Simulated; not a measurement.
# Geometry relaxation of AlH3Cl2O (part 1 of 2)

The run: geometry relaxation of AlH3Cl2O. Method and program: RHF/6-31G*.

The input holds or restrains some coordinates. It belongs to a series of runs on one base structure; here: pulled along the bonds that form and break, towards end A. Figures and captions count atoms from 1; the log counts them from 0 in places.

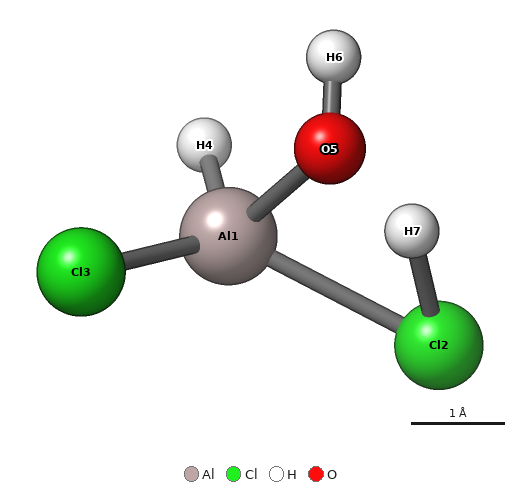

The input geometry (ball-and-stick view, seen at a tilt; atoms are numbered from 1 in the order of the input). Sticks mark near contacts.

Results in brief

- outcome: converged under the restraints of the input
- total energy: −33677.2838 eV
- mean-field energy: −33677.2838 eV
- largest force (length of the vector) at the end, held atoms and coordinates included: 1.308 eV/Å
- hardware: 1 thread of Arm Neoverse V1, 24 GiB of memory available, shared host
- wall time: 18 s
- peak memory: 0.14 GiB

Input file
```yaml
crystal:
  periodic: [false, false, false]
  atoms:
    - { symbol: Al, position_ang: [0.0, 0.0, 0.0] }
    - { symbol: Cl, position_ang: [0.0, 0.0, 2.58] }
    - { symbol: Cl, position_ang: [1.9312, 0.0, -1.115] }
    - { symbol: H, position_ang: [-1.351, 0.0, -0.78] }
    - { symbol: O, position_ang: [0.4375, -1.9248, 0.6559] }
    - { symbol: H, position_ang: [-0.1954, -2.5811, 0.2213] }
    - { symbol: H, position_ang: [0.3128, -1.3761, 1.8287] }
basis:
  gaussian: { orbitals: "6-31G*" }
hamiltonian:
  xc: hf
relax:
  f_tol: 0.15
  max_steps: 25
  restrain:
    - { distance: [0, 4], at: 2.98, k: 30.0 }
    - { distance: [6, 1], at: 2.57, k: 30.0 }
    - { distance: [0, 1], at: 2.23, k: 30.0 }
    - { distance: [6, 4], at: 1.01, k: 30.0 }
output:
  orbitals: {}
```

Launch command:
```bash
dft run input.yaml --threads 1 --pin off --max-ram 2048MiB --backend cpu --events-out ev --progress --plain --runs-dir out
```

The program's output
```
The last accepted step is kept in [file] (removed where the run ends without a failure and the disk answers)
Engine: dft, aarch64-unknown-linux-gnu
Functional definition: HF
  exchange = exact_x
  correlation = 0
783 factors; integrals over basis functions are off by at most 5.7e-4 eV
mean field evaluation 1: about -33672.4673 eV, gradient 3.3e1 eV
mean field evaluation 2: about -33672.5073 eV, gradient 3.3e1 eV
mean field evaluation 4: about -33675.1064 eV, gradient 2.7e0 eV
mean field evaluation 8: about -33675.1382 eV, gradient 1.9e-4 eV
mean field -33675.13817836 eV, -1237.5385022261 hartree, gradient 1.0e-5 eV, S^2 0.000000; 0 other end points of the search recorded, 0 dependent functions left out
the calculation of the forces begins
reference -33675.13817836 eV, -1237.5385022261 hartree; 29, 29 occupied and 49, 49 virtual orbitals, 783 factors
relax step   1: F+E_penalty+E_count = -33675.13817836 eV  Δ(F+E_penalty+E_count) = +0.000e0 eV  max|allowed force component| = 3.149e0 eV/Å  E_restraint = 29.40594190 eV  max|allowed force component, restraints' pulls added| = 3.052e1 eV/Å  Δτ_max = 0.0000 Å  (34 SCF iters, accepted)
  distance Al 0 - O 4 = 2.0800 Å
  distance H 6 - Cl 1 = 1.5987 Å
  distance Al 0 - Cl 1 = 2.5800 Å
  distance H 6 - O 4 = 1.3008 Å
these checks for a lower state are left out or cut short: starts, cluster_reference, orbital_swaps, neighbouring_geometries, increment
783 factors; integrals over basis functions are off by at most 5.0e-4 eV
mean field evaluation 16: about -33675.4829 eV, gradient 3.1e-3 eV
mean field -33675.48291822 eV, -1237.5511711824 hartree, gradient 3.4e-5 eV, S^2 0.000000; 0 other end points of the search recorded, 0 dependent functions left out
the calculation of the forces begins
reference -33675.48291822 eV, -1237.5511711824 hartree; 29, 29 occupied and 49, 49 virtual orbitals, 783 factors
relax step   2: F+E_penalty+E_count = -33675.48291822 eV  Δ(F+E_penalty+E_count) = -3.447e-1 eV  max|allowed force component| = 3.845e0 eV/Å  E_restraint = 14.42487526 eV  max|allowed force component, restraints' pulls added| = 2.245e1 eV/Å  Δτ_max = 0.1918 Å  (33 SCF iters, accepted)
  distance Al 0 - O 4 = 2.3258 Å
  distance H 6 - Cl 1 = 1.9101 Å
  distance Al 0 - Cl 1 = 2.5170 Å
  distance H 6 - O 4 = 1.1355 Å
these checks for a lower state are left out or cut short: starts, cluster_reference, orbital_swaps, neighbouring_geometries, increment
783 factors; integrals over basis functions are off by at most 5.1e-4 eV
mean field -33676.04757188 eV, -1237.5719218218 hartree, gradient 3.1e-5 eV, S^2 0.000000; 0 other end points of the search recorded, 0 dependent functions left out
the calculation of the forces begins
reference -33676.04757188 eV, -1237.5719218218 hartree; 29, 29 occupied and 49, 49 virtual orbitals, 783 factors
relax step   3: F+E_penalty+E_count = -33676.04757188 eV  Δ(F+E_penalty+E_count) = -5.647e-1 eV  max|allowed force component| = 2.472e0 eV/Å  E_restraint = 5.27162369 eV  max|allowed force component, restraints' pulls added| = 1.117e1 eV/Å  Δτ_max = 0.1948 Å  (31 SCF iters, accepted)
  distance Al 0 - O 4 = 2.5542 Å
  distance H 6 - Cl 1 = 2.2092 Å
  distance Al 0 - Cl 1 = 2.4273 Å
  distance H 6 - O 4 = 0.9776 Å
these checks for a lower state are left out or cut short: starts, cluster_reference, orbital_swaps, neighbouring_geometries, increment
783 factors; integrals over basis functions are off by at most 6.5e-4 eV
mean field evaluation 32: about -33676.4685 eV, gradient 2.5e-5 eV
mean field -33676.46849771 eV, -1237.5873905607 hartree, gradient 2.5e-5 eV, S^2 0.000000; 0 other end points of the search recorded, 0 dependent functions left out
the calculation of the forces begins
reference -33676.46849771 eV, -1237.5873905607 hartree; 29, 29 occupied and 49, 49 virtual orbitals, 783 factors
relax step   4: F+E_penalty+E_count = -33676.46849771 eV  Δ(F+E_penalty+E_count) = -4.209e-1 eV  max|allowed force component| = 2.007e0 eV/Å  E_restraint = 0.55797772 eV  max|allowed force component, restraints' pulls added| = 4.960e0 eV/Å  Δτ_max = 0.1948 Å  (31 SCF iters, accepted)
  distance Al 0 - O 4 = 2.8272 Å
  distance H 6 - Cl 1 = 2.4839 Å
  distance Al 0 - Cl 1 = 2.2733 Å
  distance H 6 - O 4 = 0.9424 Å
these checks for a lower state are left out or cut short: starts, cluster_reference, orbital_swaps, neighbouring_geometries, increment
783 factors; integrals over basis functions are off by at most 7.6e-4 eV
mean field -33677.02943409 eV, -1237.6080045926 hartree, gradient 1.9e-5 eV, S^2 0.000000; 0 other end points of the search recorded, 0 dependent functions left out
the calculation of the forces begins
reference -33677.02943409 eV, -1237.6080045926 hartree; 29, 29 occupied and 49, 49 virtual orbitals, 783 factors
relax step   5: F+E_penalty+E_count = -33677.02943409 eV  Δ(F+E_penalty+E_count) = -5.609e-1 eV  max|allowed force component| = 1.137e0 eV/Å  E_restraint = 0.08479941 eV  max|allowed force component, restraints' pulls added| = 9.148e-1 eV/Å  Δτ_max = 0.1954 Å  (30 SCF iters, accepted)
  distance Al 0 - O 4 = 2.9685 Å
  distance H 6 - Cl 1 = 2.6151 Å
  distance Al 0 - Cl 1 = 2.1849 Å
  distance H 6 - O 4 = 0.9719 Å
these checks for a lower state are left out or cut short: starts, cluster_reference, orbital_swaps, neighbouring_geometries, increment
783 factors; integrals over basis functions are off by at most 7.5e-4 eV
mean field -33677.13483066 eV, -1237.6118778448 hartree, gradient 2.3e-5 eV, S^2 0.000000; 0 other end points of the search recorded, 0 dependent functions left out
the calculation of the forces begins
reference -33677.13483066 eV, -1237.6118778448 hartree; 29, 29 occupied and 49, 49 virtual orbitals, 783 factors
relax step   6: F+E_penalty+E_count = -33677.13483066 eV  Δ(F+E_penalty+E_count) = -1.054e-1 eV  max|allowed force component| = 1.136e0 eV/Å  E_restraint = 0.05162828 eV  max|allowed force component, restraints' pulls added| = 6.268e-1 eV/Å  Δτ_max = 0.1949 Å  (30 SCF iters, accepted)
  distance Al 0 - O 4 = 2.9578 Å
  distance H 6 - Cl 1 = 2.5826 Å
  distance Al 0 - Cl 1 = 2.1933 Å
  distance H 6 - O 4 = 0.9721 Å
these checks for a lower state are left out or cut short: starts, cluster_reference, orbital_swaps, neighbouring_geometries, increment
783 factors; integrals over basis functions are off by at most 7.5e-4 eV
mean field -33677.22852759 eV, -1237.6153211434 hartree, gradient 2.2e-5 eV, S^2 0.000000; 0 other end points of the search recorded, 0 dependent functions left out
the calculation of the forces begins
reference -33677.22852759 eV, -1237.6153211434 hartree; 29, 29 occupied and 49, 49 virtual orbitals, 783 factors
relax step   7: F+E_penalty+E_count = -33677.22852759 eV  Δ(F+E_penalty+E_count) = -9.370e-2 eV  max|allowed force component| = 1.229e0 eV/Å  E_restraint = 0.04733760 eV  max|allowed force component, restraints' pulls added| = 4.099e-1 eV/Å  Δτ_max = 0.1993 Å  (31 SCF iters, accepted)
  distance Al 0 - O 4 = 2.9593 Å
  distance H 6 - Cl 1 = 2.5821 Å
  distance Al 0 - Cl 1 = 2.1960 Å
  distance H 6 - O 4 = 0.9723 Å
these checks for a lower state are left out or cut short: starts, cluster_reference, orbital_swaps, neighbouring_geometries, increment
783 factors; integrals over basis functions are off by at most 7.5e-4 eV
mean field -33677.27750566 eV, -1237.6171210545 hartree, gradient 2.1e-5 eV, S^2 0.000000; 0 other end points of the search recorded, 0 dependent functions left out
the calculation of the forces begins
reference -33677.27750566 eV, -1237.6171210545 hartree; 29, 29 occupied and 49, 49 virtual orbitals, 783 factors
relax step   8: F+E_penalty+E_count = -33677.27750566 eV  Δ(F+E_penalty+E_count) = -4.898e-2 eV  max|allowed force component| = 1.205e0 eV/Å  E_restraint = 0.04365064 eV  max|allowed force component, restraints' pulls added| = 1.699e-1 eV/Å  Δτ_max = 0.1991 Å  (31 SCF iters, accepted)
  distance Al 0 - O 4 = 2.9597 Å
  distance H 6 - Cl 1 = 2.5805 Å
  distance Al 0 - Cl 1 = 2.1960 Å
  distance H 6 - O 4 = 0.9749 Å
these checks for a lower state are left out or cut short: starts, cluster_reference, orbital_swaps, neighbouring_geometries, increment
783 factors; integrals over basis functions are off by at most 7.5e-4 eV
mean field evaluation 64: about -33677.2838 eV, gradient 1.5e-4 eV
mean field -33677.28376116 eV, -1237.6173509397 hartree, gradient 2.2e-5 eV, S^2 0.000000; 0 other end points of the search recorded, 0 dependent functions left out
the calculation of the forces begins
reference -33677.28376116 eV, -1237.6173509397 hartree; 29, 29 occupied and 49, 49 virtual orbitals, 783 factors
relax step   9: F+E_penalty+E_count = -33677.28376116 eV  Δ(F+E_penalty+E_count) = -6.255e-3 eV  max|allowed force component| = 1.235e0 eV/Å  E_restraint = 0.04668812 eV  max|allowed force component, restraints' pulls added| = 7.380e-2 eV/Å  Δτ_max = 0.0769 Å  (30 SCF iters, accepted)
```

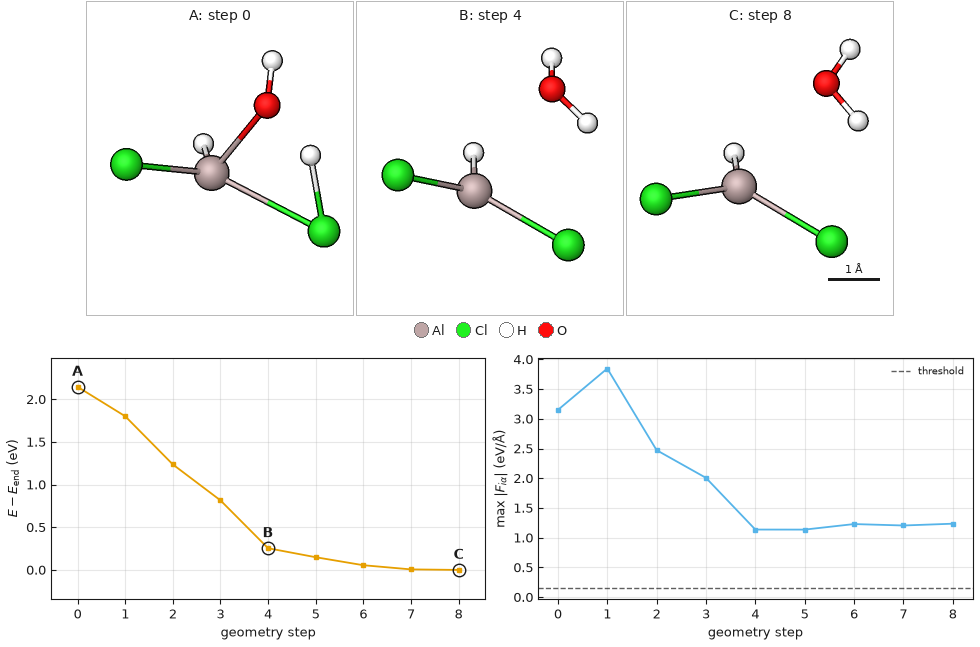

Frames of the restrained relaxation (ball-and-stick view, seen at a tilt) above the curves, on which the letters mark them (the first geometry is step 0 here and step 1 in the log).
